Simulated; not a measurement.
**Dielectric response of RbMgF3 (001), MgF2 faces films**

Wanted: ε of perovskite RbMgF3 (001), MgF2 faces by finite fields on slabs, and the band edges against the vacuum where run.

Program: an electronic-structure code. Level of theory: plane-wave DFT, PBEsol, built-in PAW. Results are calculated unless marked as measured.

## 1. The starting structure

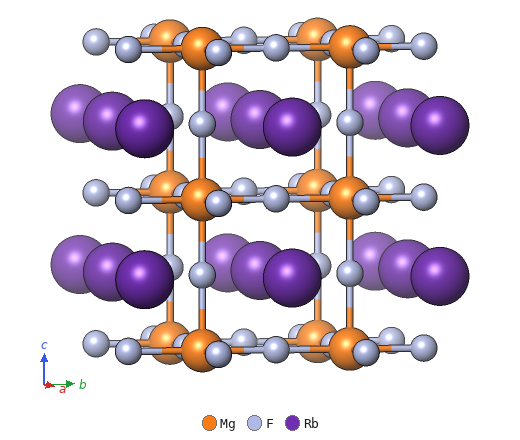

Start, viewed from the side, with the c axis up; magnesium orange, fluorine light blue, rubidium purple. 2×2×1 cells are drawn. Some periodic images of atoms are drawn too.

The cell holds 13 atoms: 3 Mg, 8 F and 2 Rb. Cell: a = 4.060 Å, b = 4.060 Å, c = 26.120 Å, α = 90.0°, β = 90.0°, γ = 90.0°. It derives from RbMgF3 (perovskite RbMgF3). Vacuum lies along c.

## 2. Relaxation, 13 atoms, units 2

The structure is relaxed first, because levels and dipoles at a surface follow the positions of the outer atoms.

input.yaml reads:

```yaml
crystal:
  lattice:
    - [4.06, 0.0, 0.0]
    - [0.0, 4.06, 0.0]
    - [0.0, 0.0, 26.12]
  atoms:
    - { symbol: Mg, position: [0.5, 0.5, 0.3445635528] }
    - { symbol: F, position: [0.0, 0.5, 0.3445635528] }
    - { symbol: F, position: [0.5, 0.0, 0.3445635528] }
    - { symbol: Rb, position: [0.0, 0.0, 0.4222817764] }
    - { symbol: F, position: [0.5, 0.5, 0.4222817764] }
    - { symbol: Mg, position: [0.5, 0.5, 0.5] }
    - { symbol: F, position: [0.0, 0.5, 0.5] }
    - { symbol: F, position: [0.5, 0.0, 0.5] }
    - { symbol: Rb, position: [0.0, 0.0, 0.5777182236] }
    - { symbol: F, position: [0.5, 0.5, 0.5777182236] }
    - { symbol: Mg, position: [0.5, 0.5, 0.6554364472] }
    - { symbol: F, position: [0.0, 0.5, 0.6554364472] }
    - { symbol: F, position: [0.5, 0.0, 0.6554364472] }
kpoints:
  mp_grid: { grid: [6, 6, 1] }
hamiltonian:
  xc: pbesol
scf:
  occupations: { method: fixed }
  convergence: { dr2_threshold: 1.0e-09 }
efield:
  axis: 3
  dipole_correction: true
  ramp_position: 0.97
  ramp_width: 0.06
relax:
  f_tol: 0.003
  max_steps: 100
output:
  eigenvalues: true
  write_potential: true
  write_density: true
  volumetric_format: npy
```

Run with:

```console
dft run input.yaml --threads 4 --pin off --max-ram 12288MiB --backend cpu --events-out ev --progress --plain --runs-dir out
```

Numbers of over 12 decimals in the logs are rounded to 6 here.

The log of the run:

```text
Engine: dft, aarch64-unknown-linux-gnu
Pseudopotentials: kind: paw
Pseudopotential: Mg, paw, valence charge 10, recommended cutoff 420 eV (normal), Mg.paw
Pseudopotential: F, paw, valence charge 7, recommended cutoff 420 eV (normal), F.paw
Pseudopotential: Rb, paw, valence charge 9, recommended cutoff 420 eV (normal), Rb.paw
Functional definition: PBEsol
  exchange = pbesol_x
  correlation = pbesol_c
Crystal: 13 atoms, lattice volume = 430.552 Å³
Basis set: ecut = 420 eV, 8439 PW (Γ), exchange–correlation on 60×60×360 points (8 copies of the dense FFT grid, shifted against one another)
Bands: 65, of which v1, the nominal top of the filled ones, is band 52 counted from 1 (51 counted from 0)
Symmetry: 8 space group operations
k-points: 10 of 36
Non-local potential: Mg, projectors of the file, l = 0: 3, l = 1: 2, l = 2: 1
Non-local potential: F, projectors of the file, l = 0: 2, l = 1: 2, l = 2: 1
Non-local potential: Rb, projectors of the file, l = 0: 3, l = 1: 2, l = 2: 2
PAW form: soft (Blöchl's): semilocal exchange-correlation on the pseudo side does not see the compensation charge
PAW frozen core: Mg, regenerated for the run's functional, and the local potential with it (the file was generated under x = pbe(κ = 0.804, μ = 0.219515), c = pbe(β = 0.066725))
PAW frozen core: F, regenerated for the run's functional, and the local potential with it (the file was generated under x = pbe(κ = 0.804, μ = 0.219515), c = pbe(β = 0.066725))
PAW frozen core: Rb, regenerated for the run's functional, and the local potential with it (the file was generated under x = pbe(κ = 0.804, μ = 0.219515), c = pbe(β = 0.066725))
PAW one-centre angular grid: Mg, 110 points (default); XC on 64 Gauss nodes
PAW one-centre angular grid: F, 110 points (default); XC on 64 Gauss nodes
PAW one-centre angular grid: Rb, 110 points (default); XC on 64 Gauss nodes
Initial density: superposition of atomic densities (neutral atoms: chi_scale 0, normalization atom), corrected by the library's trained network
Initial wavefunctions: pseudopotential atomic-orbital guess
Functional: x = pbesol(κ = 0.804, μ = 0.123457), c = pbesol(β = 0.046)
SCF iter   1: F=—  HF=-18593.122933 eV  |F-HF|=—  |Δ(HF+E_count)|=         —  Δρ=8.15e-3  dr2=1.82e-1  ethr=1.77e-3  p=-0.000 e·Å  D=-9.28e-14 V/Å  ΔV_dip=0.00 eV  dr2_dipole=8.71e-10  V_vac-E_F(+/−)=6.64/6.64 eV  ⟨swp⟩=5.5  Hψ=2215  notcnv=0  defer=103
efield: sawtooth ramp at fractional position 0.9700 (set: `efield.ramp_position`, or a place that a band, a saddle search or an elastic batch's reference lends), width 0.0600; the density the first Hamiltonian is built on has a dipole p = -0.000 e·Å; the dipole correction subtracts the counter field D = -9.28e-14 V/Å, which shifts the + side's vacuum level by +0.00 eV against the − side's; the planar-averaged density in the ramp window peaks in size at 1.5e-6 e/Å³
preconditioner: auto → Resta (q_TF=auto, 2.153 Å⁻¹)  ε∞=2.0  [insulator: Δε(μ)=5.389 eV  Ē_g=16.130 eV  n_scr=68 (ndim 8)  ℏωp=16.0 eV  f_vac=0.589  ε∞_Penn≈2.0  vacuum switching on, ρ_ref=1.9e-2 e/Å³]
SCF iter   2: F=—  HF=-18593.073786 eV  |F-HF|=—  |Δ(HF+E_count)|=   4.91e-2  Δρ=2.16e-3  dr2=1.02e-2  ethr=1.75e-4  p=-0.000 e·Å  D=-7.20e-6 V/Å  ΔV_dip=0.00 eV  dr2_dipole=3.37e-10  V_vac-E_F(+/−)=6.92/6.92 eV  ⟨swp⟩=2.3  Hψ=1154  notcnv=0  defer=110
density mixer auto → msr1: gapped (density of states about μ 0.00 of a free-electron gas's, 68 screened modes)
SCF iter   3: F=—  HF=-18593.071181 eV  |F-HF|=—  |Δ(HF+E_count)|=   2.61e-3  Δρ=4.98e-4  dr2=1.19e-3  ethr=9.81e-6  p=-0.000 e·Å  D=-3.69e-6 V/Å  ΔV_dip=0.00 eV  dr2_dipole=8.63e-11  V_vac-E_F(+/−)=6.85/6.85 eV  ⟨swp⟩=3.1  Hψ=1023  notcnv=0  defer=110
SCF iter   4: F=—  HF=-18593.071206 eV  |F-HF|=—  |Δ(HF+E_count)|=   2.48e-5  Δρ=1.68e-4  dr2=7.62e-5  ethr=1.15e-6  p=0.000 e·Å  D=9.20e-7 V/Å  ΔV_dip=-0.00 eV  dr2_dipole=5.80e-12  V_vac-E_F(+/−)=6.81/6.81 eV  ⟨swp⟩=3.0  Hψ=922  notcnv=0  defer=110
SCF iter   5: F=—  HF=-18593.071201 eV  |F-HF|=—  |Δ(HF+E_count)|=   4.05e-6  Δρ=6.19e-5  dr2=9.72e-6  ethr=7.33e-8  p=0.000 e·Å  D=1.36e-7 V/Å  ΔV_dip=-0.00 eV  dr2_dipole=5.59e-14  V_vac-E_F(+/−)=6.80/6.80 eV  ⟨swp⟩=2.0  Hψ=978  notcnv=0  defer=110
SCF iter   6: F=—  HF=-18593.071213 eV  |F-HF|=—  |Δ(HF+E_count)|=   1.13e-5  Δρ=1.59e-5  dr2=5.51e-7  ethr=9.35e-9  p=0.000 e·Å  D=1.53e-7 V/Å  ΔV_dip=-0.00 eV  dr2_dipole=7.17e-14  V_vac-E_F(+/−)=6.80/6.80 eV  ⟨swp⟩=2.0  Hψ=959  notcnv=0  defer=102
SCF iter   7: F=—  HF=-18593.071444 eV  |F-HF|=—  |Δ(HF+E_count)|=   2.31e-4  Δρ=3.06e-6  dr2=2.13e-8  ethr=5.30e-10  p=0.000 e·Å  D=6.23e-8 V/Å  ΔV_dip=-0.00 eV  dr2_dipole=4.43e-14  V_vac-E_F(+/−)=6.80/6.80 eV  ⟨swp⟩=2.0  Hψ=1041  notcnv=0  defer=87
SCF iter   8: F=—  HF=-18593.071444 eV  |F-HF|=—  |Δ(HF+E_count)|=   5.02e-8  Δρ=1.33e-6  dr2=5.05e-9  ethr=2.05e-11  p=-0.000 e·Å  D=-1.93e-8 V/Å  ΔV_dip=0.00 eV  dr2_dipole=3.36e-15  V_vac-E_F(+/−)=6.80/6.80 eV  ⟨swp⟩=2.0  Hψ=966  notcnv=0  defer=90
SCF iter   9: F=-18593.071444 eV  HF=-18593.071444 eV  |F-HF|=2.62e-10  |Δ(HF+E_count)|=  9.50e-10  Δρ=4.30e-7  dr2=4.72e-10  ethr=1.00e-12  p=-0.000 e·Å  D=-9.42e-9 V/Å  ΔV_dip=0.00 eV  dr2_dipole=6.12e-16  V_vac-E_F(+/−)=6.80/6.80 eV  ⟨swp⟩=18.7  Hψ=5724  notcnv=0
SCF 1 converged in 9 iterations: F = -18593.071444 eV  dr2 = 4.72e-10
  greatest PAW one-centre occupation: 1.000 electrons in one spin orbital (limit 2), on the Mg atom at site 5 (counted from 0), in its partial waves of l = 0
relax step   1: F+E_penalty+E_count = -18593.07144371 eV  Δ(F+E_penalty+E_count) = +0.000e0 eV  max|allowed force component| = 1.097e0 eV/Å  Δτ_max = 0.0000 Å  (9 SCF iters, accepted)
Initial density: handed on by an earlier stage of this run
Initial wavefunctions: those handed on with the density
iter 1 solved again at ethr=1.55e-4 eV; its pass at ethr=3.10e-3 eV (dr2=1.61e-1 eV) is discarded
SCF iter   1: F=—  HF=-18593.254823 eV  |F-HF|=—  |Δ(HF+E_count)|=         —  Δρ=4.25e-3  dr2=1.65e-1  ethr=1.55e-4  p=-0.000 e·Å  D=-9.42e-9 V/Å  ΔV_dip=0.00 eV  dr2_dipole=6.84e-14  V_vac-E_F(+/−)=6.70/6.70 eV  ⟨swp⟩=1.2  Hψ=2070  notcnv=0  defer=101
[...]
SCF iter   1: F=—  HF=-18593.212910 eV  |F-HF|=—  |Δ(HF+E_count)|=         —  Δρ=1.56e-4  dr2=1.66e-4  ethr=6.92e-7  p=0.000 e·Å  D=1.72e-9 V/Å  ΔV_dip=-0.00 eV  dr2_dipole=8.47e-15  V_vac-E_F(+/−)=7.44/7.44 eV  ⟨swp⟩=2.7  Hψ=1244  notcnv=0  defer=110
efield: sawtooth ramp at fractional position 0.9700 (set: `efield.ramp_position`, or a place that a band, a saddle search or an elastic batch's reference lends), width 0.0600; the density the first Hamiltonian is built on has a dipole p = 0.000 e·Å; the dipole correction subtracts the counter field D = 1.72e-9 V/Å, which shifts the + side's vacuum level by -0.00 eV against the − side's; the planar-averaged density in the ramp window peaks in size at 4.1e-7 e/Å³
preconditioner: auto → Resta (q_TF=auto, 2.153 Å⁻¹)  ε∞=1.9  [insulator: Δε(μ)=6.020 eV  Ē_g=16.700 eV  n_scr=68 (ndim 8)  ℏωp=16.0 eV  f_vac=0.588  ε∞_Penn≈1.9  vacuum switching on, ρ_ref=2.0e-2 e/Å³]
SCF iter   2: F=—  HF=-18593.212850 eV  |F-HF|=—  |Δ(HF+E_count)|=   6.01e-5  Δρ=6.82e-5  dr2=2.56e-5  ethr=1.59e-7  p=0.000 e·Å  D=2.42e-8 V/Å  ΔV_dip=-0.00 eV  dr2_dipole=9.71e-15  V_vac-E_F(+/−)=7.43/7.43 eV  ⟨swp⟩=2.0  Hψ=954  notcnv=0  defer=98  κ⁻¹=1.0e0(r=1)
density mixer auto → broyden: gapped, where msr1 would fit the directions that read negative (density of states about μ 0.00 of a free-electron gas's, 68 screened modes)
SCF iter   3: F=—  HF=-18593.212850 eV  |F-HF|=—  |Δ(HF+E_count)|=   1.65e-7  Δρ=1.64e-5  dr2=6.22e-7  ethr=2.47e-8  p=-0.000 e·Å  D=-1.40e-8 V/Å  ΔV_dip=0.00 eV  dr2_dipole=7.83e-15  V_vac-E_F(+/−)=7.43/7.43 eV  ⟨swp⟩=2.0  Hψ=818  notcnv=0  defer=74  κ⁻¹=2.0e-2(r=2)
SCF iter   4: F=—  HF=-18593.213090 eV  |F-HF|=—  |Δ(HF+E_count)|=   2.40e-4  Δρ=6.47e-6  dr2=8.71e-8  ethr=5.98e-10  p=0.000 e·Å  D=1.12e-8 V/Å  ΔV_dip=-0.00 eV  dr2_dipole=4.23e-17  V_vac-E_F(+/−)=7.43/7.43 eV  ⟨swp⟩=2.0  Hψ=936  notcnv=0  defer=72  κ⁻¹=3.8e-3(r=3)
SCF iter   5: F=—  HF=-18593.213090 eV  |F-HF|=—  |Δ(HF+E_count)|=   3.24e-8  Δρ=1.89e-6  dr2=8.16e-9  ethr=8.38e-11  p=0.000 e·Å  D=1.62e-8 V/Å  ΔV_dip=-0.00 eV  dr2_dipole=1.45e-15  V_vac-E_F(+/−)=7.43/7.43 eV  ⟨swp⟩=2.4  Hψ=909  notcnv=0  defer=72  κ⁻¹=1.8e-4(r=4)
iter 6 did not close the SCF: its close was put off until two iterations running show no level that it waits for move by more than its bar (scf_convergence_deferred on its scf_iter line)
SCF iter   6: F=-18593.213090 eV  HF=-18593.213090 eV  |F-HF|=4.73e-10  |Δ(HF+E_count)|=   4.83e-9  Δρ=3.61e-7  dr2=2.33e-10  ethr=1.00e-12  p=0.000 e·Å  D=1.21e-9 V/Å  ΔV_dip=-0.00 eV  dr2_dipole=8.52e-22  V_vac-E_F(+/−)=7.43/7.43 eV  ⟨swp⟩=14.5  Hψ=4673  notcnv=0  κ⁻¹=3.5e-6(r=5)
iter 7 did not close the SCF: its close was put off until two iterations running show no level that it waits for move by more than its bar (scf_convergence_deferred on its scf_iter line)
SCF iter   7: F=-18593.213090 eV  HF=-18593.213090 eV  |F-HF|=1.09e-11  |Δ(HF+E_count)|=  6.04e-10  Δρ=1.18e-7  dr2=2.71e-11  ethr=1.00e-12  p=0.000 e·Å  D=1.53e-9 V/Å  ΔV_dip=-0.00 eV  dr2_dipole=1.16e-17  V_vac-E_F(+/−)=7.43/7.43 eV  ⟨swp⟩=6.6  Hψ=3605  notcnv=0  κ⁻¹=5.7e-7(r=6)
SCF iter   8: F=-18593.213090 eV  HF=-18593.213090 eV  |F-HF|=1.46e-11  |Δ(HF+E_count)|=  7.28e-12  Δρ=3.24e-8  dr2=1.98e-12  ethr=1.00e-12  p=0.000 e·Å  D=5.22e-10 V/Å  ΔV_dip=-0.00 eV  dr2_dipole=2.38e-18  V_vac-E_F(+/−)=7.43/7.43 eV  ⟨swp⟩=6.0  Hψ=3245  notcnv=0
SCF 6 converged in 8 iterations: F = -18593.213090 eV  dr2 = 1.98e-12
relax step   6: F+E_penalty+E_count = -18593.21308971 eV  Δ(F+E_penalty+E_count) = -7.962e-5 eV  max|allowed force component| = 8.383e-4 eV/Å  Δτ_max = 0.0029 Å  (8 SCF iters, accepted)
WARN: The output density's exchange-correlation potential varies sharply where the density is thin. Do not read a vacuum level from v_tot or v_xc, or from such a field of the output density. On a cell that repeats whose density bears no net charge and no dipole along the vacuum's axis use v_es (v_loc + v_h of the components); under efield.dipole_correction with no amplitude use v_es + v_field, which holds any externa [...]
SCF converged after 8 iterations
Stability not checked: this state was not tested for a lower state beside it, because the mixer in use, unlike msr1, does not test its closes by its own steps (another_mixer; see scf.mixing.algorithm and scf.lower_state_search)
Free energy (F): -18593.213090 eV
Harris-Foulkes:  -18593.213090 eV  (|F-HF|=1.46e-11)
Internal energy: -18593.213090 eV  (E = F + TS)
E sigma→0 (E₀):  -18593.213090 eV
Fermi energy:    -3.230824 eV
Dipole field:    D = -0.000000 V/Å  (p = -0.000000 e·Å, saw-weighted, corrected)
Work function:   Φ+ = 7.4324 eV   Φ− = 7.4325 eV
Levels:          The Fermi level and band energies are counted from a zero that moves with the ramp; work functions are not
--- Per-component energies (eV) ---
  E_band       = -2016.314261
  E_kinetic    = 2272.187016
  E_local      = -103880.468558  (includes V_loc(G=0)·N_el)
  E_nonlocal   = 1226.716371
  E_hartree    = 50126.214885
  E_xc         = -979.305983
  E_vxc        = -1202.920733  (∫ρ·V_xc dr)
  E_paw        = -7532.302008  (= ΣΔE_a)
  E_vpaw       = -684.274664  (= ΣTr[D̂ρ^β])
  E_aug_tail   = 0.016548  (compensation charges beyond the density's cutoff)
  E_efield     = 0.000000  (sawtooth field / dipole correction)
  E_vefield    = 0.000000  (∫n·V_field dr)
  E_ewald      = 40172.965169
  E_core_change = 0.763469  (= ΣΔE_core)
  E_smearing   = -0.000000  (= −TS)
  E_closure    = 0.000000  (closes the sum)
  Σ components = -18593.213090   (vs F -18593.213090, Δ=0.00e0)
--- Forces (eV/Å), atoms counted from 1 ---
  atom   1  Mg     0.00000000    -0.00000000     0.00033108
  atom   2  F      0.00000000     0.00000000    -0.00007456
  atom   3  F     -0.00000000    -0.00000000    -0.00007456
  atom   4  Rb    -0.00000000     0.00000000    -0.00024322
  atom   5  F      0.00000000    -0.00000000     0.00083832
  atom   6  Mg    -0.00000000    -0.00000000    -0.00000001
  atom   7  F     -0.00000000     0.00000000    -0.00000001
  atom   8  F     -0.00000000    -0.00000000    -0.00000001
  atom   9  Rb     0.00000000     0.00000000     0.00024322
  atom  10  F     -0.00000000    -0.00000000    -0.00083828
  atom  11  Mg    -0.00000000    -0.00000000    -0.00033109
  atom  12  F     -0.00000000     0.00000000     0.00007455
  atom  13  F      0.00000000    -0.00000000     0.00007455
  max |Σ_I F_I| component: 1.03e-8 eV/Å
--- Band table (eV; the first three rows and the last of 10) ---
  k-point 0: bands = [... 48 lower, -3.6891, -3.6891, -3.6753, -3.6753, 2.7859, 2.9442, 4.0939, 4.4915, ... 9 higher]
  k-point 1: bands = [... 48 lower, -3.8083, -3.7693, -3.7553, -3.7524, 3.1480, 3.2457, 4.4160, 4.7780, ... 9 higher]
  k-point 2: bands = [... 48 lower, -3.9377, -3.9279, -3.8959, -3.8955, 4.0047, 4.0321, 5.2770, 5.6171, ... 9 higher]
  k-point 9: bands = [... 48 lower, -3.8478, -3.6540, -3.2309, -3.2308, 6.0462, 6.0820, 6.3178, 6.4891, ... 9 higher]
--- Relaxed structure (6 steps of the walk, 6 accepted, 0 SCFs on fresh bases) ---
  F+E_penalty+E_count = -18593.21308971 eV   max|allowed force component| = 8.383e-4 eV/Å
  atoms:
    - { symbol: Mg, position: [0.500000, 0.500000, 0.347362] }
    - { symbol: F, position: [-2.8452476442416284e-18, 0.500000, 0.342287] }
    - { symbol: F, position: [0.500000, 0, 0.342287] }
    - { symbol: Rb, position: [-2.6684265036152565e-18, 0, 0.420147] }
    - { symbol: F, position: [0.500000, 0.500000, 0.422716] }
    - { symbol: Mg, position: [0.500000, 0.500000, 0.500000] }
    - { symbol: F, position: [0, 0.500000, 0.500000] }
    - { symbol: F, position: [0.500000, 0, 0.500000] }
    - { symbol: Rb, position: [2.668426489095619e-18, 0, 0.579853] }
    - { symbol: F, position: [0.500000, 0.500000, 0.577284] }
    - { symbol: Mg, position: [0.500000, 0.500000, 0.652638] }
    - { symbol: F, position: [2.8452476513261825e-18, 0.500000, 0.657713] }
    - { symbol: F, position: [0.500000, 0, 0.657713] }
```

Wall time 51 s (4 threads of Arm Neoverse V1, shared host); peak memory 0.99 GiB; 3.3 min of CPU time.

Relaxation path:

```csv
step,energy less that of the first step (eV),largest force component (eV/Å)
1,0.0000,1.0972
2,-0.1162,0.3621
3,-0.1330,0.1260
4,-0.1405,0.0618
5,-0.1416,0.0273
6,-0.1416,0.0008
```

The run keeps the 8 symmetry operations that it works with, so distortions that break them were not tested.

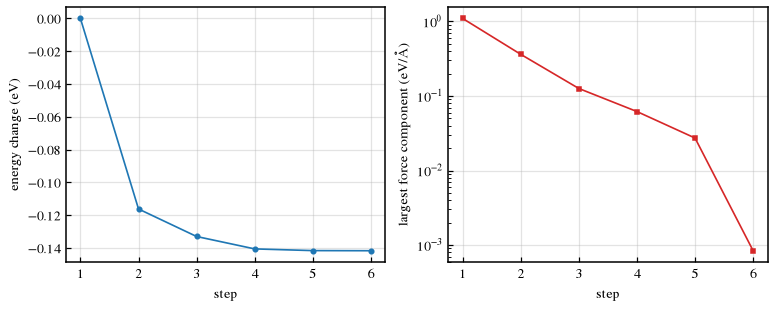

Energy and largest force along the relaxation.

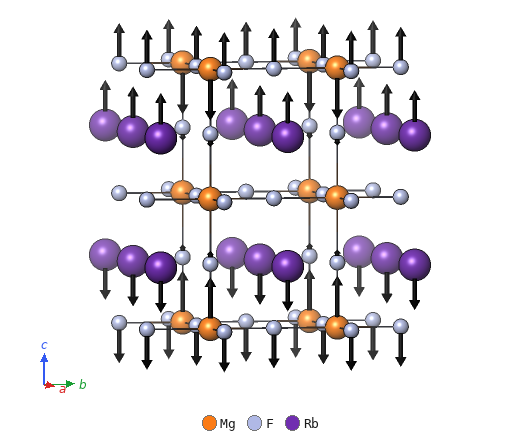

Displacements in the relaxation, exaggerated; the longest in the cell stands for 0.07 Å. 2×2×1 cells are drawn. Some periodic images of atoms are drawn too.

The atoms that moved most (Å):

```csv
atom,dx,dy,dz,length
Mg1,0.000,0.000,0.073,0.073
Mg11,0.000,0.000,-0.073,0.073
F12,0.000,0.000,0.059,0.059
F13,0.000,0.000,0.059,0.059
F2,0.000,0.000,-0.059,0.059
F3,0.000,0.000,-0.059,0.059
Rb4,0.000,0.000,-0.056,0.056
Rb9,0.000,0.000,0.056,0.056
```

This step gave:

| Property | Result |
| --- | --- |
| gap on the k-mesh | 6.017 eV |
| dipole along the normal | -2.13e-9 e·Å |
| ionisation energy, upper face | 7.432 eV |
| electron affinity, upper face | 1.416 eV |

Running mean over 4.06 Å of the planar mean; the ramp of the sawtooth is left out. Electron's electrostatic potential energy less the highest filled level against z:

| z (Å) | electron's electrostatic potential energy less the highest filled level (eV) |
| --- | --- |
| 4 | 7.43 |
| 6 | 7.36 |
| 8 | 3.57 |
| 10 | -1.21 |
| 12 | -1.43 |
| 14 | -1.40 |
| 16 | -1.27 |
| 18 | 3.46 |
| 20 | 7.33 |
| 22 | 7.43 |

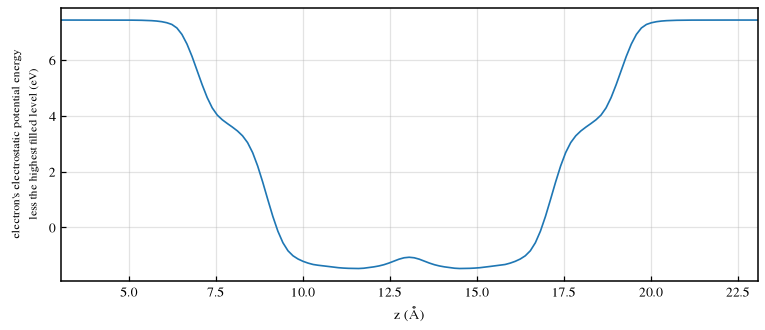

Electron's electrostatic potential energy less the highest filled level against z.

The relaxation took 6 steps and lowered the energy by 0.14 eV; the largest force on the free atoms ends at 8.4e-4 eV/Å.

The gap is 6.02 eV, with the valence edge 7.43 eV and the conduction edge 1.42 eV under the upper vacuum level.

(Continued in part 2 of 4.)

[Logs are printed without paths, hosts, clocks, repeated set-up lines and the standing remarks that a program may print on its own settings, such as how far it seeks lower states.]

[Hosts, paths, dates, database ids (printed as entryN), source tags and the programs' standing remarks are cut or masked in the printed files.]

[Maps of the electrostatic potential energy from the program leave out the sawtooth potential of an applied field or a dipole correction, so their vacuum need not be flat; planar profiles and work functions include it.]
